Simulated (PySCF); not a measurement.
**C5H16N2OSi2: a changed input and its effect**

System: C5H16N2OSi2, SMILES C[Si](C)(C)O[SiH]1NCCN1.
Method of run 1: GIAO PBE0/pcSseg-1 NMR shielding, non-relativistic, gas phase (PySCF 2.14.0).

The geometry comes from this level: PBE0-D3(BJ)/def2-SVP. Text and figures count atoms from 1; the logs count them from 0 in places.

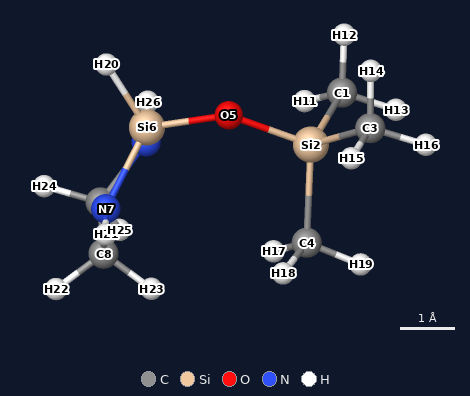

Fig. 1: The input geometry (ball-and-stick view, seen at a tilt; atoms are numbered from 1 in the order of the input).

Input, run 1:
```
{"job": {"kind": "nmr", "xc": "PBE0", "basis": "pcSseg-1"}, "charge": 0, "multiplicity": 1}
C     -1.931509     1.869963    -0.216858
Si    -1.661228     0.017598    -0.300656
C     -3.172539    -0.859170    -0.969831
C     -1.201492    -0.641246     1.394425
O     -0.413667    -0.292893    -1.381409
Si     1.234200    -0.167594    -1.322187
N      2.096007    -1.372550    -0.429808
C      2.595173    -0.851417     0.829884
C      2.842970     0.642080     0.603003
N      1.774681     1.105209    -0.267828
H     -1.009897     2.361837     0.131206
H     -2.189980     2.278206    -1.206457
H     -2.744604     2.126238     0.480959
H     -3.414116    -0.500904    -1.982646
H     -3.001776    -1.945467    -1.028895
H     -4.050864    -0.686342    -0.327862
H     -0.337574    -0.088839     1.795023
H     -0.933030    -1.708187     1.344708
H     -2.036943    -0.532353     2.104492
H      1.631632    -0.086011    -2.752730
H      1.916483    -2.366981    -0.467192
H      3.533176    -1.345750     1.135507
H      1.872694    -0.984026     1.660919
H      3.845629     0.780499     0.149883
H      2.844274     1.176480     1.568642
H      1.830186     2.076843    -0.546705
```

The first line tells a small driver script what to run in PySCF; the rest is the geometry in Å.

Command:
```bash
OMP_NUM_THREADS=1 python <driver script> task.json out
```

Hardware: 1 CPU thread, shared host.

Output (run 1):
```
coarse grid: 21808 points
cycle   1  E = -963.0462248333  dE =  9.914e-01  |g| = 9.570e-01  |ddm| = 4.572e+00
cycle   2  E = -962.8509450631  dE =  1.953e-01  |g| = 1.385e+00  |ddm| = 1.879e+00
cycle   3  E = -963.2263826989  dE = -3.754e-01  |g| = 1.927e-01  |ddm| = 1.281e+00
cycle   4  E = -963.2334288723  dE = -7.046e-03  |g| = 5.026e-02  |ddm| = 1.754e-01
cycle   5  E = -963.2339065694  dE = -4.777e-04  |g| = 1.717e-02  |ddm| = 4.985e-02
cycle   6  E = -963.2339652445  dE = -5.868e-05  |g| = 4.020e-03  |ddm| = 1.720e-02
cycle   7  E = -963.2339686448  dE = -3.400e-06  |g| = 6.070e-04  |ddm| = 3.583e-03
final grid: 199040 points
cycle   8  E = -963.2963697857  dE = -3.702e-05  |g| = 1.266e-02  |ddm| = 3.163e-02
cycle   9  E = -963.2963331633  dE =  3.662e-05  |g| = 1.857e-02  |ddm| = 2.406e-02
cycle  10  E = -963.2964045717  dE = -7.141e-05  |g| = 2.212e-03  |ddm| = 1.473e-02
cycle  11  E = -963.2964055463  dE = -9.747e-07  |g| = 2.166e-04  |ddm| = 1.739e-03
cycle  12  E = -963.2964055543  dE = -7.954e-09  |g| = 8.119e-05  |ddm| = 2.844e-04
cycle  13  E = -963.2964055554  dE = -1.094e-09  |g| = 3.656e-05  |ddm| = 9.406e-05
cycle  14  E = -963.2964055557  dE = -2.849e-10  |g| = 4.593e-06  |ddm| = 3.733e-05
converged SCF energy = -963.2964055557

GIAO shielding tensors (ppm)
atom      isotropic    diamagn.    paramagn.     s11        s22        s33       span
  0 C      181.906     258.095     -76.189    173.271    182.725    189.722     16.451
  1 Si     334.930     882.789    -547.859    317.205    332.451    355.132     37.927
  2 C      182.923     255.472     -72.549    174.630    183.044    191.093     16.463
  3 C      181.917     260.279     -78.362    174.185    182.947    188.618     14.433
  4 O      228.392     406.336    -177.944    205.316    223.465    256.394     51.078
  5 Si     386.823     882.592    -495.768    369.050    389.430    401.990     32.940
  6 N      222.899     328.789    -105.890    198.234    206.352    264.112     65.879
  7 C      139.668     245.431    -105.763    126.433    132.142    160.429     33.996
  8 C      138.108     241.023    -102.915    120.117    133.786    160.420     40.304
  9 N      220.782     324.864    -104.081    188.878    221.392    252.077     63.198
 10 H       30.856      35.368      -4.512     25.624     30.489     36.454     10.830
 11 H       31.059      31.279      -0.220     27.684     28.073     37.420      9.736
 12 H       31.449      30.856       0.593     27.436     28.415     38.496     11.060
 13 H       30.950      29.572       1.378     26.763     28.577     37.509     10.747
 14 H       31.045      31.201      -0.156     26.696     29.143     37.297     10.601
 15 H       31.495      29.123       2.371     27.375     28.766     38.342     10.967
 16 H       30.659      37.005      -6.346     26.548     29.337     36.092      9.544
 17 H       31.082      34.969      -3.887     27.354     29.503     36.390      9.036
 18 H       31.377      32.106      -0.729     27.128     28.400     38.603     11.475
 19 H       26.374      29.576      -3.202     21.593     24.287     33.243     11.651
 20 H       30.769      34.582      -3.812     23.813     27.047     41.448     17.636
 21 H       28.328      27.347       0.982     23.779     25.676     35.529     11.750
 22 H       27.935      32.981      -5.047     23.282     26.953     33.569     10.287
 23 H       28.081      26.589       1.492     22.301     25.620     36.322     14.020
 24 H       28.163      28.886      -0.724     23.996     25.858     34.634     10.637
 25 H       30.776      33.789      -3.013     23.110     28.252     40.965     17.855
```

The input of run 2 differs as follows (lines with − go, lines with + come):
```diff
-"xc": "PBE0"
+"xc": "WP04"
+"pop": false
```

Predict how the results change.

The total energies belong to different methods, so their difference says nothing on which is more stable or more accurate. The HOMO goes from −6.43 to −7.51 eV. The LUMO goes from 1.06 to −0.39 eV. The dipole moment goes from 1.55 to 1.47 D. Of all shieldings, the largest change is that of C8, by −14.2 ppm. The functional changes from PBE0 to WP04. Exact exchange removes part of the self-interaction error of semilocal functionals, which pushes filled and empty levels apart. The SCF takes 15 iterations against 14.

Output, shortened to warnings, some set-up lines, iterations and results (run 2):
```
coarse grid: 21808 points
[...]
cycle   1  E = -979.1033292785  dE =  9.505e-01  |g| = 1.508e+00  |ddm| = 4.704e+00
cycle   2  E = -978.3552422095  dE =  7.481e-01  |g| = 2.376e+00  |ddm| = 3.137e+00
cycle   3  E = -979.5306243996  dE = -1.175e+00  |g| = 3.753e-01  |ddm| = 2.387e+00
cycle   4  E = -979.5563841061  dE = -2.576e-02  |g| = 1.279e-01  |ddm| = 3.487e-01
cycle   5  E = -979.5594580599  dE = -3.074e-03  |g| = 4.049e-02  |ddm| = 1.138e-01
[... 5 lines ...]
cycle  11  E = -979.6491474734  dE = -6.373e-05  |g| = 2.484e-03  |ddm| = 1.329e-02
cycle  12  E = -979.6491486310  dE = -1.158e-06  |g| = 3.945e-04  |ddm| = 1.997e-03
cycle  13  E = -979.6491486565  dE = -2.554e-08  |g| = 1.029e-04  |ddm| = 3.453e-04
cycle  14  E = -979.6491486580  dE = -1.431e-09  |g| = 5.521e-05  |ddm| = 1.222e-04
cycle  15  E = -979.6491486586  dE = -6.182e-10  |g| = 8.262e-06  |ddm| = 4.776e-05
converged SCF energy = -979.6491486586

GIAO shielding tensors (ppm)
atom      isotropic    diamagn.    paramagn.     s11        s22        s33       span
  0 C      170.433     259.031     -88.598    163.111    171.091    177.096     13.985
  1 Si     331.318     886.682    -555.363    318.331    331.296    344.328     25.997
  2 C      171.248     255.459     -84.211    164.083    171.477    178.184     14.101
  3 C      170.374     262.179     -91.805    163.719    171.569    175.834     12.115
  4 O      238.903     410.903    -172.001    214.892    230.324    271.493     56.601
  5 Si     388.644     886.161    -497.516    373.419    390.146    402.368     28.949
  6 N      212.672     330.931    -118.259    185.567    201.221    251.228     65.661
  7 C      125.456     247.484    -122.028    111.879    117.540    146.949     35.069
  8 C      124.065     243.473    -119.408    106.424    119.196    146.576     40.152
  9 N      210.658     330.055    -119.397    179.150    211.857    240.968     61.818
 10 H       31.163      37.359      -6.196     26.314     30.956     36.219      9.905
 11 H       31.365      31.763      -0.399     28.256     28.622     37.216      8.960
 12 H       31.730      31.083       0.647     28.072     28.921     38.197     10.125
 13 H       31.263      29.755       1.508     27.407     29.109     37.273      9.866
 14 H       31.351      31.901      -0.550     27.356     29.647     37.049      9.694
 15 H       31.777      28.939       2.838     28.005     29.257     38.067     10.062
 16 H       31.012      39.730      -8.718     27.160     29.949     35.928      8.768
 17 H       31.387      36.661      -5.274     27.921     30.029     36.210      8.289
 18 H       31.685      32.667      -0.982     27.790     28.954     38.311     10.522
 19 H       27.325      30.646      -3.321     22.650     25.265     34.058     11.408
 20 H       31.153      35.383      -4.230     24.483     27.772     41.204     16.720
 21 H       28.811      26.360       2.451     24.645     26.297     35.490     10.845
 22 H       28.428      35.439      -7.011     24.208     27.464     33.613      9.406
 23 H       28.542      25.870       2.671     23.322     26.157     36.146     12.824
 24 H       28.681      29.828      -1.147     24.823     26.477     34.744      9.922
 25 H       31.160      35.004      -3.845     23.785     28.871     40.823     17.038
```

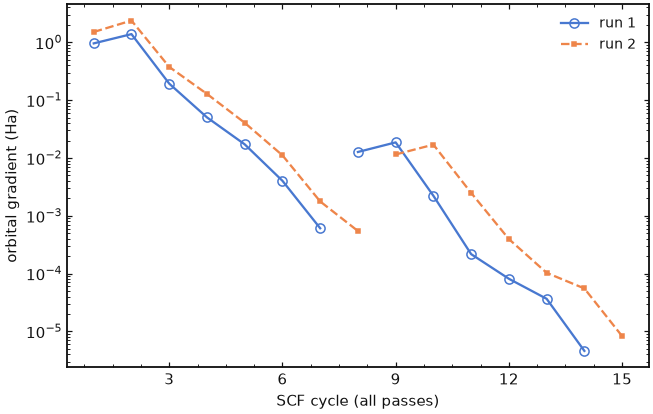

Fig. 2: Convergence of the two runs: orbital gradient against the SCF cycle. A break in a curve parts two SCF passes (coarse and final grid). Run 1 takes 14 cycles in all, and run 2 takes 15.

The two runs side by side:

```tsv
quantity	run 1	run 2
outcome	converged	converged
total energy (hartree)	−963.296406	−979.649149
HOMO (eV)	−6.43	−7.51
LUMO (eV)	1.06	−0.39
dipole moment (D)	1.55	1.47
shielding of C1 (ppm)	181.9	170.4
shielding of C3 (ppm)	182.9	171.2
shielding of C4 (ppm)	181.9	170.4
shielding of O5 (ppm)	228.4	238.9
shielding of N7 (ppm)	222.9	212.7
shielding of C8 (ppm)	139.7	125.5
shielding of C9 (ppm)	138.1	124.1
SCF iterations	14	15
basis functions	264	264
wall time (shared host)	99 s	2.1 min
```

Hardware for the timed runs behind this: one thread of Arm Neoverse V1. The machines were shared with other jobs.
